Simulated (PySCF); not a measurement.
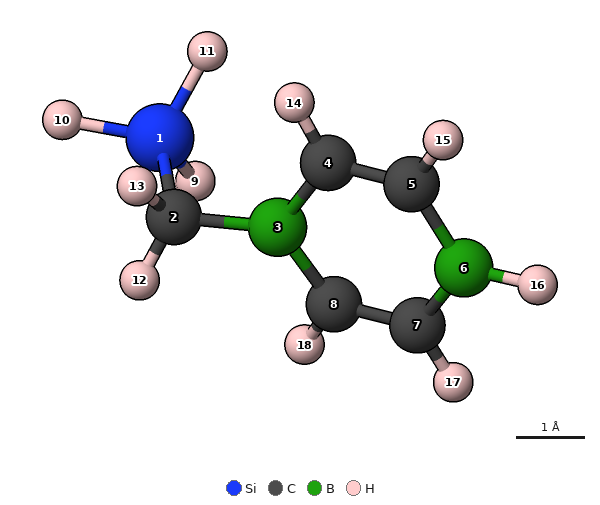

The input geometry (ball-and-stick view, seen at a tilt; atoms are numbered from 1 in the order of the input). Bond lengths as drawn: B–C 1.55 to 1.56 Å, B–H 1.17 Å, C–C 1.35 Å, C–H 1.09 Å, C–Si 1.92 Å and H–Si 1.46 to 1.47 Å.

Spin–spin coupling calculation of C₅H₁₀B₂Si

C₅H₁₀B₂Si, computed with wB97X-D/3-21G indirect spin-spin coupling, non-relativistic, gas phase (PySCF 2.14.0).

The geometry comes from this level: GFN2-xTB. Figures and captions count atoms from 1; the log counts them from 0 in places.

### Input file
```
{"job": {"kind": "j", "xc": "wB97X-D", "basis": "3-21G"}, "charge": 0, "multiplicity": 1}
Si    -2.763304    -0.021753    -0.516967
C     -1.478243    -0.782783     0.686329
B     -0.084035    -0.235293     0.273727
C      0.493227     1.058604     0.921457
C      1.799383     1.359937     0.800518
B      2.738174     0.512007    -0.101551
C      2.116251    -0.680798    -0.878992
C      0.810291    -0.984307    -0.758838
H     -2.550060    -0.530328    -1.874017
H     -4.096943    -0.418804    -0.050088
H     -2.672179     1.440201    -0.523508
H     -1.576947    -1.865378     0.602891
H     -1.783028    -0.498656     1.693781
H     -0.141556     1.692745     1.537129
H      2.183271     2.234697     1.320569
H      3.867906     0.797876    -0.237201
H      2.727236    -1.265983    -1.562634
H      0.401798    -1.805667    -1.344263
```

The first line tells a small driver script what to run in PySCF; the rest is the geometry in Å.

Machine: 1 CPU thread, shared host.

Launch command:
```bash
OMP_NUM_THREADS=1 python <driver script> task.json out
```

### The program's output
```
coarse grid: 15432 points
cycle   1  E = -532.6729588515  dE =  8.121e-01  |g| = 3.145e-01  |ddm| = 4.024e+00
cycle   2  E = -532.6991888591  dE = -2.623e-02  |g| = 1.580e-01  |ddm| = 6.193e-01
cycle   3  E = -532.7059568356  dE = -6.768e-03  |g| = 3.642e-02  |ddm| = 2.049e-01
cycle   4  E = -532.7063654288  dE = -4.086e-04  |g| = 9.536e-03  |ddm| = 6.837e-02
cycle   5  E = -532.7063946802  dE = -2.925e-05  |g| = 1.846e-03  |ddm| = 1.434e-02
cycle   6  E = -532.7063968537  dE = -2.173e-06  |g| = 6.914e-04  |ddm| = 4.335e-03
final grid: 144104 points
cycle   7  E = -532.7373944516  dE = -1.165e-04  |g| = 7.379e-03  |ddm| = 3.887e-02
cycle   8  E = -532.7374047707  dE = -1.032e-05  |g| = 5.145e-03  |ddm| = 1.294e-02
cycle   9  E = -532.7374113038  dE = -6.533e-06  |g| = 4.343e-04  |ddm| = 5.619e-03
cycle  10  E = -532.7374114159  dE = -1.121e-07  |g| = 2.737e-04  |ddm| = 1.242e-03
cycle  11  E = -532.7374114436  dE = -2.771e-08  |g| = 6.115e-05  |ddm| = 4.090e-04
cycle  12  E = -532.7374114465  dE = -2.881e-09  |g| = 2.891e-05  |ddm| = 1.616e-04
cycle  13  E = -532.7374114471  dE = -6.423e-10  |g| = 1.456e-05  |ddm| = 5.554e-05
```

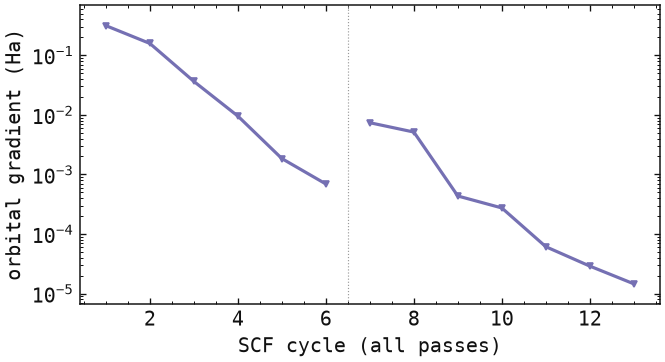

Convergence of the self-consistent field: orbital gradient against the SCF cycle. The dotted line marks the change from a coarse to the final integration grid. The first 6 cycles use a coarse grid, the final grid takes over at cycle 7, and the field converges after 13 cycles in all.

```
converged SCF energy = -532.7374114471

Indirect spin-spin couplings (Hz)
  i      j    bonds     total        FC       PSO       DSO        SD
  0 Si   1 C    1    -17.895   -18.069     1.041    -0.080    -0.787
  0 Si   2 B    2      0.535     0.765    -0.144    -0.035    -0.051
  0 Si   3 C    3      0.692     0.667     0.004    -0.007     0.028
  0 Si   4 C    4     -0.657    -0.657     0.011     0.025    -0.036
  0 Si   6 C    4     -0.630    -0.611    -0.000     0.025    -0.044
  0 Si   7 C    3      0.660     0.635    -0.003    -0.008     0.035
  0 Si   8 H    1   -106.451  -106.661     0.668    -0.234    -0.223
  0 Si   9 H    1   -107.004  -107.238     0.659    -0.218    -0.207
  0 Si  10 H    1   -105.809  -106.013     0.665    -0.237    -0.223
  0 Si  11 H    2      5.940     5.867     0.086     0.087    -0.099
  0 Si  12 H    2      5.894     5.822     0.084     0.088    -0.099
  0 Si  13 H    4     -0.346    -0.317    -0.025    -0.028     0.024
  0 Si  14 H    5      0.477     0.405    -0.056     0.119     0.009
  0 Si  15 H    6      0.206     0.141    -0.051     0.109     0.007
  0 Si  16 H    5      0.455     0.383    -0.059     0.118     0.013
  0 Si  17 H    4     -0.336    -0.308    -0.024    -0.032     0.028
  1 C    2 B    1     37.116    38.729    -1.937     0.272     0.053
  1 C    3 C    2      1.693     1.582     0.076     0.035         -
  1 C    4 C    3      1.839     1.652     0.230    -0.044         -
  1 C    6 C    3      1.844     1.652     0.236    -0.044         -
  1 C    7 C    2      1.701     1.585     0.081     0.035         -
  1 C    8 H    2      1.831     1.958     0.054    -0.181         -
  1 C    9 H    2     -0.139    -0.003     0.018    -0.153         -
  1 C   10 H    2      2.110     2.235     0.065    -0.190         -
  1 C   11 H    1     92.673    90.260     1.474     0.939         -
  1 C   12 H    1     92.475    90.068     1.468     0.939         -
  1 C   13 H    3      1.387     1.294    -0.011     0.104         -
  1 C   14 H    4      0.312     0.396     0.138    -0.221         -
  1 C   16 H    4      0.333     0.416     0.139    -0.222         -
  1 C   17 H    3      1.344     1.252    -0.009     0.101         -
  2 B    3 C    1     47.230    46.772    -0.192     0.280     0.369
  2 B    4 C    2      1.238     0.297     0.665     0.002     0.275
  2 B    5 B    3      2.203     2.739    -0.469     0.035    -0.101
  2 B    6 C    2      1.224     0.276     0.668     0.002     0.278
  2 B    7 C    1     47.203    46.750    -0.197     0.280     0.369
  2 B    8 H    3      0.249     0.185    -0.031     0.090     0.006
  2 B    9 H    3      3.098     3.420     0.085    -0.413     0.007
  2 B   10 H    3      0.532     0.387    -0.034     0.163     0.015
  2 B   11 H    2     -2.687    -2.176    -0.470    -0.089     0.047
  2 B   12 H    2     -2.789    -2.266    -0.484    -0.082     0.043
  2 B   13 H    2      1.845     2.054    -0.040    -0.187     0.019
  2 B   14 H    3      4.623     4.894     0.240    -0.490    -0.021
  2 B   15 H    4     -0.283     0.080    -0.028    -0.289    -0.046
  2 B   16 H    3      4.614     4.885     0.240    -0.490    -0.021
  2 B   17 H    2      1.945     2.154    -0.040    -0.188     0.018
  3 C    4 C    1     43.374    51.231    -8.036     0.179         -
  3 C    5 B    2      2.487     1.021     0.955    -0.028     0.539
  3 C    6 C    3      0.013     0.229    -0.220     0.004         -
  3 C    7 C    2      2.489     3.046    -0.584     0.027         -
  3 C    9 H    4     -0.713    -0.553     0.026    -0.186         -
  3 C   10 H    4      0.305     0.152    -0.053     0.206         -
  3 C   11 H    3      3.973     4.111     0.111    -0.249         -
  3 C   12 H    3      2.446     2.310    -0.037     0.173         -
  3 C   13 H    1     99.630    99.029    -0.319     0.919         -
  3 C   14 H    2     -6.981    -4.884    -1.699    -0.398         -
  3 C   15 H    3      3.112     3.208     0.249    -0.346         -
  3 C   16 H    4     -0.539    -0.252     0.058    -0.344         -
  3 C   17 H    3      1.752     2.066     0.009    -0.323         -
  4 C    5 B    1     46.890    46.744    -0.323     0.213     0.256
  4 C    6 C    2      1.906     2.295    -0.404     0.016         -
  4 C    7 C    3      0.000     0.213    -0.217     0.004         -
  4 C    9 H    5      0.152     0.315     0.044    -0.207         -
  4 C   11 H    4      0.640     0.761     0.118    -0.239         -
  4 C   12 H    4      0.267     0.294     0.128    -0.155         -
  4 C   13 H    2     -6.979    -4.873    -1.711    -0.395         -
  4 C   14 H    1     99.423    98.700    -0.113     0.837         -
  4 C   15 H    2      3.148     3.333    -0.082    -0.103         -
  4 C   16 H    3      2.786     3.109     0.023    -0.346         -
  4 C   17 H    4     -0.392    -0.104     0.056    -0.343         -
  5 B    6 C    1     46.825    46.666    -0.313     0.213     0.259
  5 B    7 C    2      2.490     1.026     0.955    -0.028     0.537
  5 B   11 H    5     -0.168    -0.010     0.069    -0.214    -0.014
  5 B   12 H    5     -0.167    -0.008     0.070    -0.214    -0.014
  5 B   13 H    3      4.305     4.586     0.292    -0.555    -0.018
  5 B   14 H    2      1.468     1.915    -0.086    -0.369     0.008
  5 B   15 H    1     84.498    85.000    -1.633     0.781     0.349
  5 B   16 H    2      1.461     1.906    -0.085    -0.368     0.008
  5 B   17 H    3      4.295     4.576     0.292    -0.555    -0.018
  6 C    7 C    1     43.376    51.234    -8.038     0.179         -
  6 C    9 H    5      0.192     0.362     0.045    -0.215         -
  6 C   11 H    4      0.262     0.291     0.127    -0.155         -
  6 C   12 H    4      0.636     0.756     0.120    -0.240         -
  6 C   13 H    4     -0.375    -0.087     0.056    -0.344         -
  6 C   14 H    3      2.788     3.111     0.023    -0.346         -
  6 C   15 H    2      3.104     3.286    -0.080    -0.103         -
  6 C   16 H    1     99.280    98.564    -0.120     0.836         -
  6 C   17 H    2     -6.917    -4.810    -1.712    -0.395         -
  7 C    8 H    4      0.303     0.176    -0.058     0.185         -
  7 C    9 H    4     -0.794    -0.617     0.032    -0.210         -
  7 C   11 H    3      2.218     2.087    -0.032     0.163         -
  7 C   12 H    3      4.130     4.268     0.113    -0.251         -
  7 C   13 H    3      1.711     2.026     0.009    -0.324         -
  7 C   14 H    4     -0.544    -0.258     0.059    -0.344         -
  7 C   15 H    3      3.118     3.214     0.249    -0.346         -
  7 C   16 H    2     -6.998    -4.901    -1.699    -0.398         -
  7 C   17 H    1     99.944    99.339    -0.313     0.918         -
  8 H    9 H    2     -0.157     1.669     0.123    -1.949         -
  8 H   10 H    2      0.028     1.825     0.093    -1.890         -
  8 H   11 H    3      1.485     1.658     0.001    -0.174         -
  8 H   12 H    3      5.232     7.014     0.472    -2.254         -
  8 H   13 H    5     -0.557     0.021     0.176    -0.754         -
  8 H   14 H    6     -0.454     0.005     0.222    -0.681         -
  8 H   15 H    7     -0.262     0.009     0.168    -0.439         -
  8 H   17 H    5      0.922     0.104    -0.326     1.144         -
  9 H   10 H    2     -0.382     1.420     0.114    -1.915         -
  9 H   11 H    3      1.588     1.833     0.031    -0.276         -
  9 H   12 H    3      3.080     3.137    -0.035    -0.022         -
  9 H   13 H    5     -0.298     0.124     0.069    -0.491         -
  9 H   14 H    6     -0.747    -0.220     0.197    -0.724         -
  9 H   15 H    7     -0.578    -0.100     0.190    -0.669         -
  9 H   16 H    6     -0.806    -0.244     0.205    -0.768         -
  9 H   17 H    5     -0.409     0.144     0.105    -0.658         -
 10 H   11 H    3      5.596     7.400     0.474    -2.277         -
 10 H   12 H    3      0.217     0.604     0.072    -0.458         -
 10 H   13 H    5      0.889     0.112    -0.300     1.077         -
 10 H   15 H    7     -0.233     0.008     0.163    -0.405         -
 10 H   16 H    6     -0.382     0.026     0.213    -0.621         -
 10 H   17 H    5     -0.460    -0.007     0.145    -0.598         -
 11 H   12 H    2     -9.301    -8.475     1.045    -1.872         -
 11 H   13 H    4     -0.897    -0.221     0.512    -1.189         -
 11 H   14 H    5     -0.201     0.448     0.414    -1.063         -
 11 H   15 H    6     -0.468    -0.014     0.282    -0.736         -
 11 H   16 H    5     -0.475    -0.114     0.248    -0.610         -
 11 H   17 H    4      0.915     0.138    -0.398     1.176         -
 12 H   13 H    4      0.936     0.116    -0.424     1.244         -
 12 H   14 H    5     -0.456    -0.100     0.246    -0.602         -
 12 H   15 H    6     -0.467    -0.013     0.283    -0.737         -
 12 H   16 H    5     -0.190     0.462     0.416    -1.068         -
 12 H   17 H    4     -0.930    -0.245     0.516    -1.202         -
 13 H   14 H    3     10.220    10.927    -0.437    -0.269         -
 13 H   16 H    5     -1.028    -0.047     0.549    -1.531         -
 13 H   17 H    4      0.306     1.204     0.581    -1.479         -
 14 H   15 H    3      2.559     2.710     0.146    -0.297         -
 14 H   17 H    5     -1.027    -0.046     0.549    -1.531         -
 15 H   16 H    3      2.566     2.714     0.145    -0.293         -
 16 H   17 H    3     10.224    10.930    -0.437    -0.269         -
```

### Summary

```json
{"quantity": "outcome", "value": "converged"}
{"quantity": "total energy", "value": "−532.737411 hartree"}
{"quantity": "HOMO", "value": "−9.19 eV"}
{"quantity": "LUMO", "value": "−1.23 eV"}
{"quantity": "dipole moment", "value": "1.11 D"}
{"quantity": "wall time", "value": "22 s"}
{"quantity": "peak memory", "value": "0.72 GiB"}
```

Settings chosen away from the usual ones: wB97X-D/3-21G.

Hardware used: one thread of Intel Xeon at 2.6 GHz. The machine was shared with other jobs.
